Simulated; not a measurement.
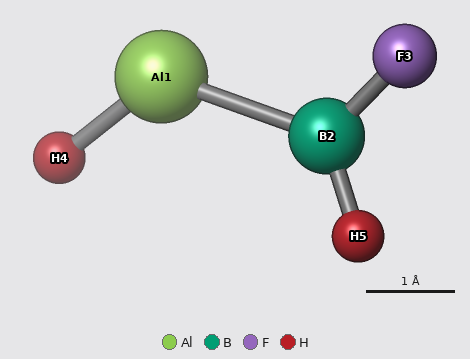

The structure as given in the input (ball-and-stick view, seen at a tilt; atoms are numbered from 1 in the order of the input). Sticks mark near contacts. Bond lengths as drawn: Al–B 2.17 Å, Al–H 1.59 Å, B–F 1.33 Å and B–H 1.21 Å.

# Geometry relaxation of AlBH₂F

AlBH₂F, multiplicity 2, computed with r2SCAN/def2-SVP, UKS.

Figures and captions count atoms from 1; the log counts them from 0 in places.

What the program printed:
```
The last accepted step is kept in runs//last_step.txt (removed where the run ends without a failure and the disk answers)
Functional definition: r2SCAN
  name "r2SCAN"
  parameter k0 = 0.174
  parameter k1 = 0.065
  parameter a1 = 4.9479
  exchange = r2scan_x(k0 = k0, k1 = k1, a1 = a1)
  correlation = r2scan_c
611 factors; their error is unknown
mean field evaluation 1: about -10008.9151 eV, gradient 2.5e1 eV
mean field evaluation 2: about -9973.6938 eV, gradient 7.7e1 eV
mean field evaluation 4: about -10013.2895 eV, gradient 8.2e0 eV
mean field evaluation 8: about -10014.2460 eV, gradient 1.1e0 eV
mean field evaluation 16: about -10014.2436 eV, gradient 7.2e-3 eV
mean field evaluation 32: about -10013.8266 eV, gradient 3.1e0 eV
mean field -10014.24361380 eV, -368.0166649090 hartree, gradient 2.5e-5 eV, S^2 0.752816; 3 other end points of the search recorded, 0 dependent functions left out
the calculation of the forces begins
reference -10014.24362675 eV, -368.0166653848 hartree; 15, 14 occupied and 41, 42 virtual orbitals, 611 factors
relax step   1: F+E_penalty+E_count = -10014.24361380 eV  Δ(F+E_penalty+E_count) = +0.000e0 eV  max|allowed force component| = 3.638e-1 eV/Å  Δτ_max = 0.0000 Å  (75 SCF iters, accepted)
these checks for a lower state are left out or cut short: starts, cluster_reference, orbital_swaps, neighbouring_geometries, increment
611 factors; their error is unknown
mean field -10014.26563917 eV, -368.0174743264 hartree, gradient 2.4e-5 eV, S^2 0.754168; 0 other end points of the search recorded, 0 dependent functions left out
[... from here on the field's lines of each further geometry are left out, up to the last ...]
relax step   2: F+E_penalty+E_count = -10014.26563917 eV  Δ(F+E_penalty+E_count) = -2.203e-2 eV  max|allowed force component| = 2.246e-1 eV/Å  Δτ_max = 0.0865 Å  (38 SCF iters, accepted)
relax step   3: F+E_penalty+E_count = -10014.27759678 eV  Δ(F+E_penalty+E_count) = -1.196e-2 eV  max|allowed force component| = 2.122e-1 eV/Å  Δτ_max = 0.0349 Å  (38 SCF iters, accepted)
relax step   4: F+E_penalty+E_count = -10014.29052957 eV  Δ(F+E_penalty+E_count) = -1.293e-2 eV  max|allowed force component| = 5.050e-1 eV/Å  Δτ_max = 0.0846 Å  (40 SCF iters, accepted)
relax step   5: F+E_penalty+E_count = -10014.34860427 eV  Δ(F+E_penalty+E_count) = -5.807e-2 eV  max|allowed force component| = 6.004e-1 eV/Å  Δτ_max = 0.1993 Å  (38 SCF iters, accepted)
relax step   6: F+E_penalty+E_count = -10014.38443007 eV  Δ(F+E_penalty+E_count) = -3.583e-2 eV  max|allowed force component| = 9.040e-1 eV/Å  Δτ_max = 0.1430 Å  (34 SCF iters, accepted)
relax step   7: F+E_penalty+E_count = -10014.48619985 eV  Δ(F+E_penalty+E_count) = -1.018e-1 eV  max|allowed force component| = 5.041e-1 eV/Å  Δτ_max = 0.2000 Å  (37 SCF iters, accepted)
relax step   8: F+E_penalty+E_count = -10014.49573526 eV  Δ(F+E_penalty+E_count) = -9.535e-3 eV  max|allowed force component| = 3.181e-1 eV/Å  Δτ_max = 0.0477 Å  (35 SCF iters, accepted)
relax step   9: F+E_penalty+E_count = -10014.49906815 eV  Δ(F+E_penalty+E_count) = -3.333e-3 eV  max|allowed force component| = 3.403e-1 eV/Å  Δτ_max = 0.0654 Å  (34 SCF iters, accepted)
relax step  10: F+E_penalty+E_count = -10014.50671436 eV  Δ(F+E_penalty+E_count) = -7.646e-3 eV  max|allowed force component| = 5.166e-2 eV/Å  Δτ_max = 0.0561 Å  (37 SCF iters, accepted)
relax step  11: F+E_penalty+E_count = -10014.50683585 eV  Δ(F+E_penalty+E_count) = -1.215e-4 eV  max|allowed force component| = 6.479e-2 eV/Å  Δτ_max = 0.0183 Å  (35 SCF iters, accepted)
relax step  12: F+E_penalty+E_count = -10014.50726228 eV  Δ(F+E_penalty+E_count) = -4.264e-4 eV  max|allowed force component| = 1.500e-2 eV/Å  Δτ_max = 0.0071 Å  (37 SCF iters, accepted)
the calculation of the forces begins
reference -10014.50731986 eV, -368.0263559281 hartree; 15, 14 occupied and 41, 42 virtual orbitals, 611 factors
relax step  13: F+E_penalty+E_count = -10014.50730698 eV  Δ(F+E_penalty+E_count) = -4.471e-5 eV  max|allowed force component| = 9.558e-3 eV/Å  Δτ_max = 0.0023 Å  (30 SCF iters, accepted)
611 factors; their error is unknown
mean field evaluation 128: about -10014.5073 eV, gradient 1.8e-5 eV
```

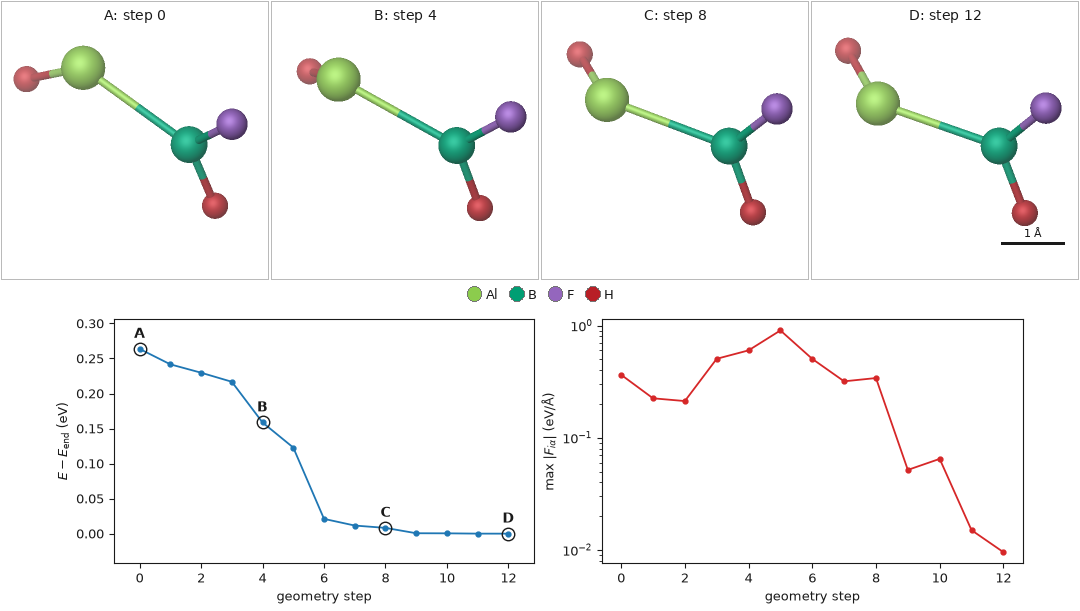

Frames of the relaxation (ball-and-stick view, seen at a tilt) above the curves, on which the letters mark them (the first geometry is step 0 here and step 1 in the log).

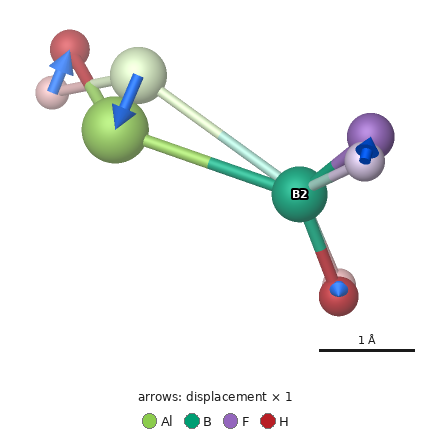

Start (faint) and end (solid) with the displacements as blue arrows, at true length (ball-and-stick view, seen at a tilt). The two geometries are laid on each other by the best rigid fit. After 12 geometry steps the energy has fallen by 0.264 eV. The largest force component goes from 0.36 to 0.0096 eV/Å. The atom that moves furthest after the best rigid fit is Al1 (0.62 Å). By element the largest moves are Al 0.62 Å, H 0.49 Å, F 0.32 Å, B 0.02 Å. Among the contacts that change: Al1–B2 2.169 → 2.128 Å, B2–H5 1.208 → 1.222 Å, Al1–H4 1.590 → 1.602 Å. Among the angles that change: Al1–B2–H5 127.4° → 120.0°, Al1–B2–F3 118.5° → 123.0°, B2–Al1–H4 126.3° → 130.2°. (Atoms are counted from 1 in the order of the input.)

```
mean field -10014.50730698 eV, -368.0263554548 hartree, gradient 1.8e-5 eV, S^2 0.764282; 1 other end points of the search recorded, 0 dependent functions left out
the calculation of the forces begins
reference -10014.50731986 eV, -368.0263559281 hartree; 15, 14 occupied and 41, 42 virtual orbitals, 611 factors
Total energy: -10014.50731986 eV, -368.0263559281 hartree
Atom 0 at     0.875211     0.355889     0.490516 Å, force    -0.000392     0.006073    -0.002864 eV/Å
Atom 1 at     0.855193    -1.436862    -0.655375 Å, force     0.006728    -0.003414     0.002757 eV/Å
Atom 2 at    -0.199581    -1.831848    -1.369136 Å, force     0.005860     0.000872     0.003685 eV/Å
Atom 3 at     0.690172     0.578015     2.066400 Å, force    -0.002638    -0.001834     0.002233 eV/Å
Atom 4 at     1.886105    -2.073894    -0.813005 Å, force    -0.009558    -0.001697    -0.005811 eV/Å
Dipole moment:     0.069546     0.136691     0.091339 e Å
```

Trajectory as extended XYZ (Å, eV, eV/Å), 13 frames, from step=1 to step=13:
```
5
Properties=species:S:1:pos:R:3:forces:R:3 step=1 energy=-10014.24361
Al    0.3584    0.2472    0.6370   -0.3501   0.3638  -0.1356
B     0.8240   -1.4386   -0.6459   -0.1054  -0.1953  -0.1408
F     0.0221   -1.6930   -1.6755   -0.0226   0.0703   0.0572
H     1.1494    0.6795    1.9462    0.1948  -0.0977   0.1864
H     1.7532   -2.2038   -0.5424    0.2834  -0.1411   0.0328
5
Properties=species:S:1:pos:R:3:forces:R:3 step=2 energy=-10014.26564
Al    0.3086    0.3084    0.6017    0.1546   0.0015   0.0842
B     0.8137   -1.4511   -0.6153   -0.1248   0.1525  -0.2246
F     0.0270   -1.6849   -1.6611   -0.0214  -0.1438   0.0116
H     1.1779    0.6077    1.9257   -0.0639  -0.0033   0.0332
H     1.7800   -2.1888   -0.5316    0.0554  -0.0069   0.0955
5
Properties=species:S:1:pos:R:3:forces:R:3 step=3 energy=-10014.27760
Al    0.3331    0.3236    0.5924    0.1489   0.0487   0.0029
B     0.8227   -1.4336   -0.6363   -0.2122  -0.0249  -0.1274
F     0.0101   -1.7141   -1.6523    0.0380  -0.0432   0.0648
H     1.1620    0.5984    1.9474   -0.0641  -0.0389   0.0242
H     1.7792   -2.1829   -0.5318    0.0894   0.0583   0.0356
5
Properties=species:S:1:pos:R:3:forces:R:3 step=4 energy=-10014.29053
Al    0.3833    0.3794    0.5533    0.3151   0.0059   0.0046
B     0.8348   -1.4040   -0.6681   -0.5050  -0.3224  -0.1033
F    -0.0280   -1.7754   -1.6239    0.2951   0.1718   0.3063
H     1.1277    0.5510    1.9910   -0.1830  -0.0734  -0.1379
H     1.7893   -2.1598   -0.5328    0.0778   0.2181  -0.0696
5
Properties=species:S:1:pos:R:3:forces:R:3 step=5 energy=-10014.34860
Al    0.5353    0.4694    0.4611    0.4827  -0.2388   0.3580
B     0.8335   -1.3879   -0.6974   -0.2607  -0.1619   0.3557
F    -0.0938   -1.8500   -1.5324    0.0591   0.1152   0.0185
H     1.0115    0.4701    2.0630   -0.3171  -0.0098  -0.6004
H     1.8206   -2.1103   -0.5748    0.0359   0.2952  -0.1319
5
Properties=species:S:1:pos:R:3:forces:R:3 step=6 energy=-10014.38443
Al    0.6655    0.4997    0.4104    0.3356  -0.3741   0.7019
B     0.8274   -1.3881   -0.6962   -0.2948  -0.0620   0.1852
F    -0.1394   -1.8796   -1.4747    0.1988   0.1645   0.1371
H     0.9131    0.4355    2.0918   -0.2374   0.0780  -0.9040
H     1.8405   -2.0762   -0.6119   -0.0022   0.1937  -0.1202
5
Properties=species:S:1:pos:R:3:forces:R:3 step=7 energy=-10014.48620
Al    0.8542    0.4390    0.4365   -0.0289  -0.1745  -0.0466
B     0.8201   -1.4026   -0.6659    0.4924   0.3651   0.4109
F    -0.1817   -1.8645   -1.3802   -0.5041  -0.2119  -0.3591
H     0.7505    0.4549    2.0362   -0.0081   0.0851   0.0435
H     1.8640   -2.0354   -0.7072    0.0488  -0.0639  -0.0486
5
Properties=species:S:1:pos:R:3:forces:R:3 step=8 energy=-10014.49574
Al    0.8809    0.4044    0.4464   -0.0544   0.0965   0.1513
B     0.8357   -1.3948   -0.6553   -0.1007  -0.3181  -0.2181
F    -0.1933   -1.8631   -1.3678    0.0733   0.1518   0.0945
H     0.7163    0.4876    2.0424    0.0132   0.0626  -0.0314
H     1.8676   -2.0428   -0.7463    0.0686   0.0072   0.0038
5
Properties=species:S:1:pos:R:3:forces:R:3 step=9 energy=-10014.49907
Al    0.8214    0.3911    0.4704    0.0739  -0.1450  -0.0637
B     0.8503   -1.4348   -0.6659   -0.0898   0.3403   0.2600
F    -0.1894   -1.8331   -1.3912   -0.0371  -0.1131  -0.0939
H     0.7442    0.5402    2.0660   -0.0372   0.0162  -0.0060
H     1.8805   -2.0722   -0.7600    0.0902  -0.0984  -0.0965
5
Properties=species:S:1:pos:R:3:forces:R:3 step=10 energy=-10014.50671
Al    0.8673    0.3626    0.4854   -0.0128  -0.0149   0.0458
B     0.8462   -1.4360   -0.6553   -0.0040   0.0195  -0.0218
F    -0.1952   -1.8405   -1.3831    0.0127   0.0146   0.0305
H     0.7059    0.5713    2.0703   -0.0007  -0.0025  -0.0517
H     1.8830   -2.0661   -0.7979    0.0048  -0.0167  -0.0028
5
Properties=species:S:1:pos:R:3:forces:R:3 step=11 energy=-10014.50684
Al    0.8784    0.3568    0.4902   -0.0043   0.0284  -0.0086
B     0.8559   -1.4312   -0.6615    0.0004  -0.0648   0.0556
F    -0.2011   -1.8359   -1.3664    0.0162   0.0265  -0.0107
H     0.6887    0.5758    2.0669    0.0005  -0.0102  -0.0110
H     1.8852   -2.0742   -0.8098   -0.0128   0.0201  -0.0254
5
Properties=species:S:1:pos:R:3:forces:R:3 step=12 energy=-10014.50726
Al    0.8751    0.3560    0.4903   -0.0026   0.0100  -0.0002
B     0.8542   -1.4359   -0.6564    0.0080  -0.0150   0.0091
F    -0.1995   -1.8335   -1.3704    0.0085   0.0067   0.0037
H     0.6916    0.5776    2.0669   -0.0019  -0.0037  -0.0037
H     1.8858   -2.0730   -0.8110   -0.0120   0.0019  -0.0089
5
Properties=species:S:1:pos:R:3:forces:R:3 step=13 energy=-10014.50731
Al    0.8752    0.3559    0.4905   -0.0004   0.0061  -0.0029
B     0.8552   -1.4369   -0.6554    0.0067  -0.0034   0.0028
F    -0.1996   -1.8318   -1.3691    0.0059   0.0009   0.0037
H     0.6902    0.5780    2.0664   -0.0026  -0.0018   0.0022
H     1.8861   -2.0739   -0.8130   -0.0096  -0.0017  -0.0058
```

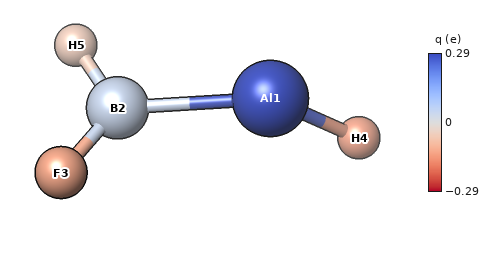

Mulliken charges, as the colour of each atom (ball-and-stick view, seen at a tilt; atoms are numbered from 1 in the order of the input). By element: Al +0.28, B +0.04, F −0.12 and H −0.15 to −0.06 e.

This output came from the following input.

Input file:
```yaml
basis:
  gaussian: {orbitals: def2-SVP}
crystal:
  periodic: [false, false, false]
  atoms:
    - {symbol: Al, position_ang: [0.358400, 0.247200, 0.637000]}
    - {symbol: B, position_ang: [0.824000, -1.438600, -0.645900]}
    - {symbol: F, position_ang: [0.022100, -1.693000, -1.675500]}
    - {symbol: H, position_ang: [1.149400, 0.679500, 1.946200]}
    - {symbol: H, position_ang: [1.753200, -2.203800, -0.542400]}
total_charge: 0
relax: {}
hamiltonian: {xc: {name: r2SCAN}}
magnetization: {spin_polarized: true, initial_magnetization: 1}
```

Launched with:
```bash
dft run molecule.yaml --threads 1 --pin off --max-ram 3480MiB --events-out events.jsonl --progress --plain --runs-dir runs
```

Results in brief:

| quantity | value |
| --- | --- |
| outcome | converged |
| total energy | −368.026356 hartree |
| basis functions | 56 |
| largest force | 0.011 eV/Å |
| ⟨S²⟩ | 0.764 |
| SCF solution under orbital rotations | stable |
| dipole moment | 0.86 D |
| hardware | 1 thread of Arm Neoverse V1, 24 GiB of memory available, shared host |
| wall time | 60 s |
| peak memory | 0.18 GiB |
